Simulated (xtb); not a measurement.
## Run report: SiHBrO, calculation of the molecule and its ions

The run: calculation of the molecule and its ions of SiHBrO, SMILES O[Si]Br. Method and program: GFN2-xTB (xtb 6.7.1).

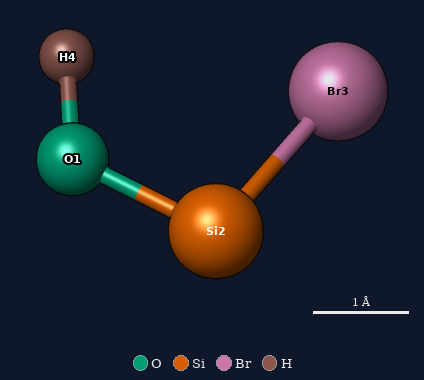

**Figure 1.** The input geometry (ball-and-stick view, seen at a tilt; atoms are numbered from 1 in the order of the input). Bond lengths as drawn: Br–Si 2.22 Å, H–O 1.22 Å and O–Si 1.71 Å.

Input (mol.json)
```
{
 "schema_name": "qcschema_molecule",
 "schema_version": 2,
 "symbols": [
  "O",
  "Si",
  "Br",
  "H"
 ],
 "geometry": [
  -1.6105909,
  0.70517209,
  -0.83967335,
  -0.8586821,
  -1.87764133,
  0.96308002,
  3.26623854,
  -1.1891952,
  1.24705295,
  -0.02416393,
  2.28128872,
  -1.37864214
 ],
 "molecular_charge": 0,
 "molecular_multiplicity": 1
}
```

Run as:
```bash
xtb mol.json --gfn2 --vip | tee xtb.out
```

What the program printed
```
* xtb version 6.7.1
########################################################################
[ERROR] Program stopped due to fatal error
-2- reading geometry input 'mol.json' failed
-1- JSON support not enabled
########################################################################
```

Standard error
```
ERROR STOP
Error termination. Backtrace:
abnormal termination of xtb
```

What the run reported

- outcome: refused by the program
- hardware: 1 thread of Arm Neoverse V1, 24 GiB of memory available, shared host

Diagnosis

The program refused the input.

The xtb run behind this (4 atoms in its input) lasted 0.02 s of wall time on one thread of Arm Neoverse V1. The machine was shared, so the time is rough.
